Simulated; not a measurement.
**The gap of MoS2 (P6_3/mmc): a ladder of methods and an error budget**

The study climbs from cheap functionals to G0W0 on MoS2 (P6_3/mmc) and then asks what each convergence step is worth.

Calculated with an electronic-structure code; density functionals, hybrids, G0W0, plane waves, PAW.

The database entry behind the starting cell differs from later determinations by our own check (about 0.3 % long), so it need not match the best structure at ambient conditions.

## (1) Set-up

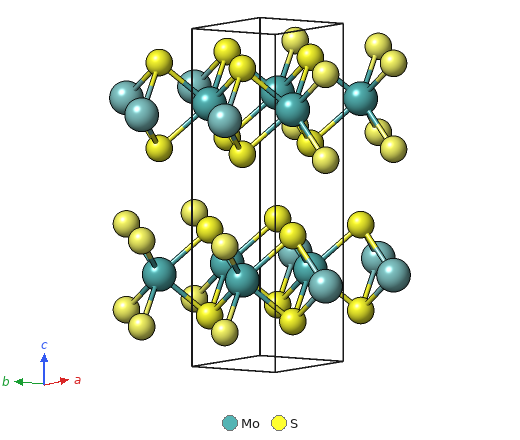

Start, viewed from a free direction; molybdenum teal, sulfur yellow. 2×2×1 cells are drawn. Some periodic images of atoms are drawn too.

The cell and positions come from the Crystallography Open Database and are kept as given unless a step says otherwise. The default PAW set here is soft_2. Its files were made with PBE.

## (2) PBE bands

The cheap functional maps the bands first; the places of the edges decide which points the dearer methods must see.

This step: DFT, PBE, plane waves, PAW.

File input.yaml:

```yaml
crystal:
  lattice:
    - [3.169, 0.0, 0.0]
    - [-1.5845, 2.7444345046, 0.0]
    - [0.0, 0.0, 12.324]
  atoms:
    - { symbol: Mo, position: [0.3333333333, 0.6666666667, 0.25] }
    - { symbol: Mo, position: [0.6666666667, 0.3333333333, 0.75] }
    - { symbol: S, position: [0.3333333333, 0.6666666667, 0.623] }
    - { symbol: S, position: [0.6666666667, 0.3333333333, 0.123] }
    - { symbol: S, position: [0.3333333333, 0.6666666667, 0.877] }
    - { symbol: S, position: [0.6666666667, 0.3333333333, 0.377] }
kpoints:
  mp_grid: { grid: [12, 12, 2] }
  band_path:
    path:
      - [[0.0, 0.0, 0.0], [0.4999999999995, 6.480728614831e-13, 0.0], [0.333333333333, 0.3333333333343, 0.0], [0.0, 0.0, 0.0], [0.0, 0.0, 0.5], [0.4999999999995, 6.480728614831e-13, 0.5], [0.333333333333, 0.3333333333343, 0.5], [0.0, 0.0, 0.5]]
      - [[0.4999999999995, 6.480728614831e-13, 0.5], [0.4999999999995, 6.480728614831e-13, 0.0]]
      - [[0.333333333333, 0.3333333333343, 0.5], [0.333333333333, 0.3333333333343, 0.0]]
    npoints: 10
hamiltonian:
  xc: pbe
scf:
  occupations: { method: fermi_dirac, width: 0.02 }
  n_extra_bands: 6
output:
  forces: true
  stress: true
  eigenvalues: true
  write_density: true
  write_potential: true
  elf: true
  volumetric_format: npy
```

The run is started by

```bash
$ dft run input.yaml --threads 3 --pin off --max-ram 64512MiB --backend cuda --events-out ev --progress --plain --runs-dir out --devices 1 --max-vram 24GiB  # rebuilt from the run's record
```

Numbers of over 12 decimals in the logs are rounded to 6 here.

Log:

```text
scf.n_extra_bands = 6 over 26 filled bands (N_el = 52.0): the run solves 32 bands
GPUs: using 1 of 1 available (devices: 1).
Engine: dft, x86_64-unknown-linux-gnu
Pseudopotentials: kind: paw
Pseudopotential: Mo, paw, valence charge 14, recommended cutoff 420 eV (normal), Mo.paw
Pseudopotential: S, paw, valence charge 6, recommended cutoff 420 eV (normal), S.paw
Functional definition: PBE
  parameter kappa = 0.804
  parameter beta = 0.066725
  exchange = pbe_x(kappa = kappa, mu = beta*pi^2/3)
  correlation = pbe_c(beta = beta)
device memory: the entry about to start is reckoned to put 2.7 GiB on a device that reports 77.0 GiB free (of which the cap on the GPU budget leaves the run 24.0 GiB)
GPU FFT provider: cuFFT
GPU libraries: cuBLAS 13.8.1, cuFFT 12.4.0, cuSOLVER 12.3.2
Crystal: 6 atoms, lattice volume = 107.183 Å³
Basis set: ecut = 420 eV, 2081 PW (Γ), exchange–correlation on 48×48×180 points (8 copies of the dense FFT grid, shifted against one another)
Bands: 32, of which v1, the nominal top of the filled ones, is band 26 counted from 1 (25 counted from 0)
Symmetry: 24 space group operations
Space group: P63/mmc (ITA 194), of the structure as read, at distance tolerance 4.8e-5 Å
k-points: 38 of 288
Non-local potential: Mo, projectors of the file, l = 0: 3, l = 1: 2, l = 2: 2, l = 3: 1
Non-local potential: S, projectors of the file, l = 0: 2, l = 1: 2, l = 2: 2
PAW form: soft (Blöchl's): semilocal exchange-correlation on the pseudo side does not see the compensation charge
PAW one-centre angular grid: Mo, 590 points (default); XC on 64 Gauss nodes
PAW one-centre angular grid: S, 110 points (default); XC on 64 Gauss nodes
Initial density: superposition of atomic densities (neutral atoms: chi_scale 0, normalization atom), corrected by the library's trained network
Initial wavefunctions: pseudopotential atomic-orbital guess
GPU buffer pool allocated for 51840 grid points (all kernels)
GPU transforms: local potential and band sums: pruned to the plane-wave sphere, on 24×24×90
Functional: x = pbe(κ = 0.804, μ = 0.219515), c = pbe(β = 0.066725)
SCF iter   1: F=—  HF=-13525.527430 eV  |F-HF|=—  |Δ(HF+E_count)|=         —  Δρ=5.48e-3  dr2=7.50e-3  ethr=1.77e-3  ⟨swp⟩=7.6  Hψ=5526  notcnv=0
preconditioner: auto → Resta (q_TF=auto, 2.418 Å⁻¹)  ε∞=8.7  [insulator: Δε(μ)=0.887 eV  Ē_g=7.750 eV  σ=0.020 eV  W_gap=1.00  n_scr=26 (ndim 8)  ℏωp=21.5 eV  f_vac=0.016  D(μ)=0.00/eV (n_scr^D=0)  ε∞_Penn≈8.7]
SCF iter   2: F=—  HF=-13525.536178 eV  |F-HF|=—  |Δ(HF+E_count)|=   8.75e-3  Δρ=3.13e-3  dr2=2.37e-3  ethr=1.44e-5  ⟨swp⟩=2.0  Hψ=2413  notcnv=0  defer=19
SCF iter   3: F=—  HF=-13525.540950 eV  |F-HF|=—  |Δ(HF+E_count)|=   4.77e-3  Δρ=5.08e-4  dr2=6.55e-4  ethr=4.56e-6  ⟨swp⟩=2.0  Hψ=1990  notcnv=0  defer=19
SCF iter   4: F=—  HF=-13525.540893 eV  |F-HF|=—  |Δ(HF+E_count)|=   5.78e-5  Δρ=1.15e-4  dr2=9.79e-6  ethr=1.26e-6  ⟨swp⟩=2.1  Hψ=1553  notcnv=0  defer=19
SCF iter   5: F=—  HF=-13525.541070 eV  |F-HF|=—  |Δ(HF+E_count)|=   1.77e-4  Δρ=4.30e-5  dr2=1.54e-6  ethr=1.88e-8  ⟨swp⟩=2.0  Hψ=1703  notcnv=0  defer=19
SCF iter   6: F=-13525.541072 eV  HF=-13525.541072 eV  |F-HF|=2.52e-8  |Δ(HF+E_count)|=   1.57e-6  Δρ=8.18e-6  dr2=8.29e-8  ethr=1.92e-10  ⟨swp⟩=9.6  Hψ=10539  notcnv=0
SCF 1 converged in 6 iterations: F = -13525.541072 eV  dr2 = 8.29e-8
[...]
device memory: the entry about to start is reckoned to put 4.1 GiB on a device that reports 74.9 GiB free (of which the cap on the GPU budget leaves the run 24.0 GiB)
NSCF: frozen V_eff on 93 k-points, pencils in batches of 32, up to order 144
SCF converged after 6 iterations
Free energy (F): -13525.541072 eV
Harris-Foulkes:  -13525.541072 eV  (|F-HF|=2.52e-8)
Internal energy: -13525.541072 eV  (E = F + TS)
E sigma→0 (E₀):  -13525.541072 eV
Fermi energy:    11.321628 eV
--- Per-component energies (eV) ---
  E_band       = -312.452811
  E_kinetic    = 1312.077966
  E_local      = -3923.160332  (includes V_loc(G=0)·N_el)
  E_nonlocal   = 398.372582
  E_hartree    = 1508.572759
  E_xc         = -757.135164
  E_vxc        = -810.202186  (∫ρ·V_xc dr)
  E_paw        = -8803.052519  (= ΣΔE_a)
  E_vpaw       = -306.676693  (= ΣTr[D̂ρ^β])
  E_aug_tail   = 0.000083  (compensation charges beyond the density's cutoff)
  E_ewald      = -3261.216446
  E_smearing   = -0.000000  (= −TS)
  E_closure    = 0.000000  (closes the sum)
  Σ components = -13525.541072   (vs F -13525.541072, Δ=0.00e0)
--- Forces (eV/Å), atoms counted from 1 ---
  atom   1  Mo    -0.00000000    -0.00000000     0.00000000
  atom   2  Mo     0.00000000     0.00000000     0.00000000
  atom   3  S      0.00000000     0.00000000     0.06541419
  atom   4  S     -0.00000000    -0.00000000     0.06541419
  atom   5  S     -0.00000000     0.00000000    -0.06541419
  atom   6  S     -0.00000000    -0.00000000    -0.06541419
  max |Σ_I F_I| component: 7.29e-17 eV/Å
--- Stress (GPa, compression-positive) ---
        1.850048       0.000000       0.000000
        0.000000       1.850048      -0.000000
        0.000000      -0.000000       2.268797
  P = ⅓ Tr σ = 1.9896 GPa (19.896 kbar)
--- Band table (eV; the first three rows and the last of 38) ---
  k-point 0: bands = [... 22 lower, 8.7672, 9.7122, 9.7501, 10.8974, 12.9945, 12.9945, 13.0225, 13.0225, ... 2 higher]
  k-point 1: bands = [... 22 lower, 8.7439, 8.7439, 10.6308, 10.6308, 12.9999, 12.9999, 12.9999, 12.9999, ... 2 higher]
  k-point 2: bands = [... 22 lower, 8.8483, 9.7596, 9.8535, 10.6930, 12.8779, 12.9186, 12.9824, 13.0320, ... 2 higher]
  k-point 37: bands = [... 22 lower, 8.0259, 8.0259, 10.2004, 10.2004, 11.9460, 11.9460, 13.1987, 13.1987, ... 2 higher]
```

Run time: 6.3 s. Hardware: 1 × NVIDIA H100 80GB HBM3 (shared by 3 runs) with 3 threads of AMD EPYC 7R13 (Zen 3), shared host; peak memory 1.1 GiB; 3.8 s of CPU time.

Numbers from this step:

| Item | Value |
| --- | --- |
| pressure | 1.990 GPa |
| filled bands | 26 |
| gap | 0.8845 eV |
| valence top at | Γ |
| conduction bottom at | k = (0.167, 0.167, 0.000) |
| least direct gap | 1.654 eV |

The gap is indirect, with the least direct gap 0.77 eV higher.

Electronic bands along the path, in eV, zero at the top of the highest nominally filled band:

```tsv
point	band 23	band 24	band 25	band 26	band 27	band 28	band 29	band 30
Γ	-2.13	-1.19	-1.15	0.00	2.10	2.10	2.13	2.13
M	-1.73	-1.53	-1.40	-1.28	1.60	1.64	2.00	2.26
K	-2.70	-2.70	-0.77	-0.61	1.05	1.05	1.84	2.83
Γ	-2.13	-1.19	-1.15	0.00	2.10	2.10	2.13	2.13
A	-2.15	-2.15	-0.27	-0.27	2.10	2.10	2.10	2.10
L	-1.63	-1.63	-1.33	-1.33	1.62	1.62	2.14	2.14
H	-2.87	-2.87	-0.70	-0.70	1.05	1.05	2.30	2.30
A	-2.15	-2.15	-0.27	-0.27	2.10	2.10	2.10	2.10
jump to L	-1.63	-1.63	-1.33	-1.33	1.62	1.62	2.14	2.14
M	-1.73	-1.53	-1.40	-1.28	1.60	1.64	2.00	2.26
jump to H	-2.87	-2.87	-0.70	-0.70	1.05	1.05	2.30	2.30
K	-2.70	-2.70	-0.77	-0.61	1.05	1.05	1.84	2.83
```

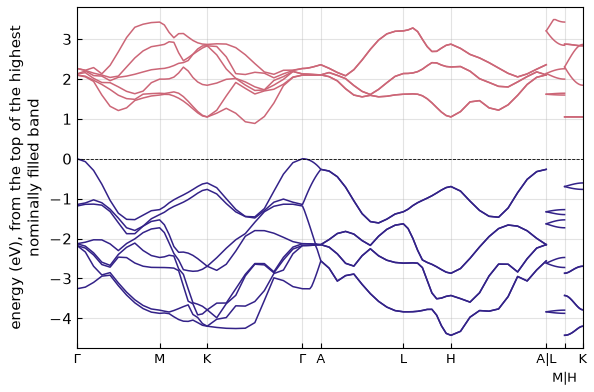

Electronic bands along the path; lines of filled and empty bands in two colours.

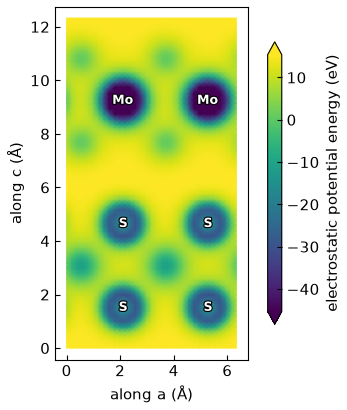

Electrostatic potential energy in the ac plane at fractional y = 0.333, with atoms of Mo and S within 0.2 Å of it. With pseudopotentials it is smooth inside the atoms' cores, unlike the true potential.

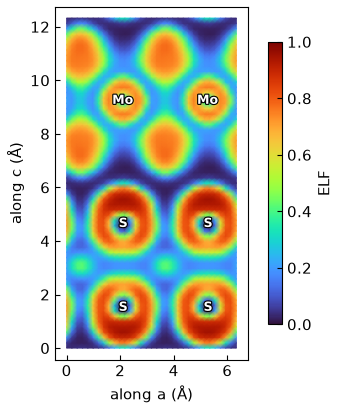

ELF in the ac plane at fractional y = 0.333, with atoms of Mo and S within 0.2 Å of it. It is the smooth field of the valence electrons, not physical close to the nuclei.

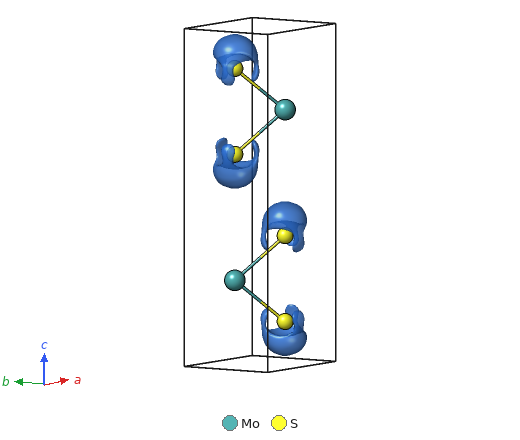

Surface of ELF = 0.85.

## (3) LDA

A second semilocal functional shows how much of the gap hangs on that choice alone.

This step: DFT, LDA, plane waves, PAW.

File input.yaml:

```yaml
crystal:
  lattice:
    - [3.169, 0.0, 0.0]
    - [-1.5845, 2.7444345046, 0.0]
    - [0.0, 0.0, 12.324]
  atoms:
    - { symbol: Mo, position: [0.3333333333, 0.6666666667, 0.25] }
    - { symbol: Mo, position: [0.6666666667, 0.3333333333, 0.75] }
    - { symbol: S, position: [0.3333333333, 0.6666666667, 0.623] }
    - { symbol: S, position: [0.6666666667, 0.3333333333, 0.123] }
    - { symbol: S, position: [0.3333333333, 0.6666666667, 0.877] }
    - { symbol: S, position: [0.6666666667, 0.3333333333, 0.377] }
kpoints:
  mp_grid: { grid: [12, 12, 2] }
  band_path:
    path:
      - [0.0, 0.0, 0.0]
      - [0.5, 0.0, 0.0]
      - [0.3333333333, 0.3333333333, 0.0]
      - [0.0, 0.0, 0.5]
      - [0.5, 0.0, 0.5]
      - [0.3333333333, 0.3333333333, 0.5]
      - [0.1666666667, 0.1666666667, 0.0]
    npoints: 1
hamiltonian:
  xc: lda
scf:
  occupations: { method: fixed }
  n_extra_bands: 6
output:
  forces: true
  stress: true
  eigenvalues: true
```

Log:

```text
[...]
GPUs: using 1 of 1 available (devices: 1).
[...]
GPU FFT provider: cuFFT
GPU libraries: cuBLAS 13.8.1, cuFFT 12.4.0, cuSOLVER 12.3.2
Crystal: 6 atoms, lattice volume = 107.183 Å³
Basis set: ecut = 420 eV, 2081 PW (Γ)
Bands: 32, of which v1, the nominal top of the filled ones, is band 26 counted from 1 (25 counted from 0)
Symmetry: 24 space group operations
[...]
k-point 0: bands = [... 22 lower, 8.5284, 9.4653, 9.5076, 10.6695, 12.7469, 12.7469, 12.7745, 12.7745, ... 2 higher]
  k-point 1: bands = [... 22 lower, 8.5050, 8.5050, 10.4003, 10.4003, 12.7523, 12.7523, 12.7523, 12.7523, ... 2 higher]
  k-point 2: bands = [... 22 lower, 8.6085, 9.4794, 9.6534, 10.4632, 12.6181, 12.6588, 12.7338, 12.7941, ... 2 higher]
  k-point 37: bands = [... 22 lower, 7.8144, 7.8144, 9.9394, 9.9394, 11.6869, 11.6869, 12.8898, 12.8898, ... 2 higher]
[key lines of the parts left out:]
SCF converged after 7 iterations
Free energy (F): -13169.703069 eV
Fermi energy:    10.669547 eV
P = ⅓ Tr σ = -5.6757 GPa (-56.757 kbar)
```

Elapsed: 8.1 s, on 1 × NVIDIA H100 80GB HBM3 (shared by 3 runs) with 3 threads; peak memory 1 GiB; 3 s of CPU time.

Numbers from this step:

```yaml
pressure: -5.676 GPa
gap: 0.8109 eV
valence_top_at: Γ
conduction_bottom_at: k = (0.167, 0.167, 0.000)
least_direct_gap: 1.649 eV
```

The gap stands −0.07 eV against PBE.

## (4) PBE+SOC

The many-body steps leave out spin-orbit coupling, so its effect is taken from a two-component run, with twice the bands.

This step: DFT, PBE with spin-orbit coupling, plane waves, PAW.

Changes to input.yaml since step 3:

```diff
@@ -25,6 +25,9 @@
 hamiltonian:
-  xc: lda
+  xc: pbe
 scf:
-  occupations: { method: fixed }
-  n_extra_bands: 6
+  occupations: { method: fermi_dirac, width: 0.02 }
+  n_extra_bands: 12
+magnetization:
+  noncollinear: true
+  spin_orbit: true
 output:
```

Log:

```text
[...]
GPUs: using 1 of 1 available (devices: 1).
[...]
non-collinear run that drives no moment, with spin-orbit: no starting moment large enough to seed its density (crystal.atoms[].spin), no starting occupations that ask for one, no magnetisation constraint and no magnetic field, so the semilocal B_xc is pinned to zero
[...]
k-point 1: bands = [... 48 lower, 10.6351, 10.6351, 10.6351, 10.6351, 12.9602, 12.9602, 12.9602, 12.9602, ... 8 higher]
  k-point 2: bands = [... 48 lower, 9.8565, 9.8565, 10.6974, 10.6974, 12.8687, 12.8687, 12.9100, 12.9100, ... 8 higher]
  k-point 37: bands = [... 48 lower, 10.1295, 10.1295, 10.2759, 10.2759, 11.9438, 11.9438, 11.9467, 11.9467, ... 8 higher]
[key lines of the parts left out:]
SCF converged after 9 iterations
Magnetization: |M| = 0.0000 μB,  M = (+0.0000, +0.0000, +0.0000) μB
Free energy (F): -13527.898085 eV
Fermi energy:    11.323874 eV
P = ⅓ Tr σ = 1.9961 GPa (19.961 kbar)
```

Elapsed: 4.1 s, on 1 × NVIDIA H100 80GB HBM3 (shared by 3 runs) with 3 threads; peak memory 1.1 GiB.

Numbers from this step:

```yaml
pressure: 1.996 GPa
gap: 0.8790 eV
valence_top_at: Γ
conduction_bottom_at: k = (0.167, 0.167, 0.000)
least_direct_gap: 1.621 eV
```

The gap stands −0.01 eV against PBE.

## (5) r2SCAN

The meta-GGA depends on the orbitals through the kinetic-energy density, which usually opens the gap somewhat.

This step: DFT, r2SCAN, plane waves, PAW.

Changes to input.yaml since step 4:

```diff
@@ -25,9 +25,6 @@
 hamiltonian:
-  xc: pbe
+  xc: r2scan
 scf:
-  occupations: { method: fermi_dirac, width: 0.02 }
-  n_extra_bands: 12
-magnetization:
-  noncollinear: true
-  spin_orbit: true
+  occupations: { method: fixed }
+  n_extra_bands: 6
 output:
@@ -36 +33,5 @@
   eigenvalues: true
+  write_density: true
+  write_potential: true
+  elf: true
+  volumetric_format: npy
```

Log:

```text
[...]
GPUs: using 1 of 1 available (devices: 1).
[...]
GPU FFT provider: cuFFT
GPU libraries: cuBLAS 13.8.1, cuFFT 12.4.0, cuSOLVER 12.3.2
Crystal: 6 atoms, lattice volume = 107.183 Å³
Basis set: ecut = 500 eV, 2739 PW (Γ), exchange–correlation on 96×96×360 points (64 copies of the dense FFT grid, shifted against one another)
[...]
k-point 0: bands = [... 22 lower, 8.5243, 9.4938, 9.6177, 10.7941, 13.0336, 13.0336, 13.0627, 13.0627, ... 2 higher]
  k-point 1: bands = [... 22 lower, 8.4996, 8.4996, 10.5069, 10.5069, 13.0382, 13.0382, 13.0382, 13.0382, ... 2 higher]
  k-point 2: bands = [... 22 lower, 8.6113, 9.6246, 9.6431, 10.5845, 12.9325, 12.9716, 13.0094, 13.0472, ... 2 higher]
  k-point 37: bands = [... 22 lower, 7.7489, 7.7489, 10.0569, 10.0569, 11.9089, 11.9089, 13.2477, 13.2477, ... 2 higher]
[key lines of the parts left out:]
SCF converged after 7 iterations
Free energy (F): -13564.282374 eV
Fermi energy:    10.794142 eV
P = ⅓ Tr σ = 0.7587 GPa (7.587 kbar)
```

It took 3.9 s on 1 × NVIDIA H100 80GB HBM3 (shared by 3 runs) with 3 threads; peak memory 1.2 GiB; 4.4 s of CPU time.

This step gave:

* pressure: 0.7587 GPa
* gap: 0.9893 eV
* valence top at: Γ
* conduction bottom at: k = (0.167, 0.167, 0.000)
* least direct gap: 1.763 eV

The gap stands +0.10 eV against PBE.

## (6) HSE06

The screened hybrid is the usual rung above semilocal functionals: a quarter of exact exchange, cut off beyond a few ångström.

This step: DFT, HSE06, plane waves, PAW.

Changes to input.yaml since step 5:

```diff
@@ -13,3 +13,3 @@
 kpoints:
-  mp_grid: { grid: [12, 12, 2] }
+  mp_grid: { grid: [6, 6, 2] }
   band_path:
@@ -25,3 +25,3 @@
 hamiltonian:
-  xc: r2scan
+  xc: hse06
 scf:
@@ -33,5 +33 @@
   eigenvalues: true
-  write_density: true
-  write_potential: true
-  elf: true
-  volumetric_format: npy
```

Log:

```text
[...]
--- Band table (eV; the first three rows and the last of 14) ---
  k-point 0: bands = [... 22 lower, 8.1940, 9.1050, 9.2723, 10.5225, 13.3442, 13.3442, 13.3757, 13.3757, ... 2 higher]
  k-point 1: bands = [... 22 lower, 8.1667, 8.1667, 10.2136, 10.2136, 13.3482, 13.3482, 13.3482, 13.3482, ... 2 higher]
  k-point 2: bands = [... 22 lower, 8.2016, 9.1362, 9.2062, 9.6785, 12.6441, 13.0246, 13.1090, 13.2419, ... 2 higher]
  k-point 13: bands = [... 22 lower, 7.2389, 7.2389, 9.8266, 9.8266, 12.0383, 12.0383, 13.5906, 13.5906, ... 2 higher]
[key lines of the parts left out:]
Free energy (F): -13531.565361 eV
Fermi energy:    10.522502 eV
P = ⅓ Tr σ = -2.8441 GPa (-28.441 kbar)
```

It took 18 s on 1 × NVIDIA H100 80GB HBM3 (shared by 3 runs) with 3 threads; peak memory 2.2 GiB.

This step gave:

| Property | Result |
| --- | --- |
| gap | 1.444 eV |
| valence top at | Γ |
| conduction bottom at | k = (0.167, 0.167, 0.000) |
| least direct gap | 2.116 eV |

The gap stands +0.56 eV against PBE.

## (7) PBE0

PBE0 keeps its quarter of exact exchange at all distances, which suits crystals with ε∞ near 4 best.

This step: DFT, PBE0, plane waves, PAW.

Changes to input.yaml since step 6:

```diff
@@ -25,3 +25,3 @@
 hamiltonian:
-  xc: hse06
+  xc: pbe0
 scf:
@@ -33 +33,5 @@
   eigenvalues: true
+  write_density: true
+  write_potential: true
+  elf: true
+  volumetric_format: npy
```

Log:

```text
[...]
GPUs: using 1 of 1 available (devices: 1).
[...]
GPU FFT provider: cuFFT
GPU libraries: cuBLAS 13.8.1, cuFFT 12.4.0, cuSOLVER 12.3.2
Crystal: 6 atoms, lattice volume = 107.183 Å³
Basis set: ecut = 420 eV, 2081 PW (Γ), exchange–correlation on 48×48×180 points (8 copies of the dense FFT grid, shifted against one another)
[...]
--- Band table (eV; the first three rows and the last of 14) ---
  k-point 0: bands = [... 22 lower, 7.8318, 8.7415, 8.8924, 10.1887, 13.6981, 13.6981, 13.7343, 13.7343, ... 2 higher]
  k-point 1: bands = [... 22 lower, 7.8044, 7.8044, 9.8689, 9.8689, 13.7031, 13.7031, 13.7031, 13.7031, ... 2 higher]
  k-point 2: bands = [... 22 lower, 7.8305, 8.7769, 8.8346, 9.3254, 12.9945, 13.3780, 13.4612, 13.6035, ... 2 higher]
  k-point 13: bands = [... 22 lower, 6.8492, 6.8492, 9.4823, 9.4823, 12.3605, 12.3605, 13.9499, 13.9499, ... 2 higher]
[key lines of the parts left out:]
Free energy (F): -13531.529799 eV
Fermi energy:    10.188688 eV
P = ⅓ Tr σ = -2.9245 GPa (-29.245 kbar)
```

Elapsed: 21 s, on 1 × NVIDIA H100 80GB HBM3 (shared by 3 runs) with 3 threads; peak memory 2.2 GiB.

Numbers from this step:

```yaml
gap: 2.112 eV
valence_top_at: Γ
conduction_bottom_at: k = (0.167, 0.167, 0.000)
least_direct_gap: 2.777 eV
```

The gap stands +1.23 eV against PBE.

(Continued in part 2 of 3.)

[Paths, hosts, dates, memory and timing lines, banners, echoed tables and standing remarks are left out of the program output.]

[Logs are printed without paths, hosts, clocks, repeated set-up lines and the standing remarks that a program may print on its own settings, such as how far it seeks lower states.]

[Runs of the session that timed out or met a known fault of the program may be left out.]

[Cells called generated may have been cut or substituted from an entry of the Crystallography Open Database or the Materials Project.]

[Hosts, paths, dates, database ids (printed as entryN), source tags and the programs' standing remarks are cut or masked in the printed files.]
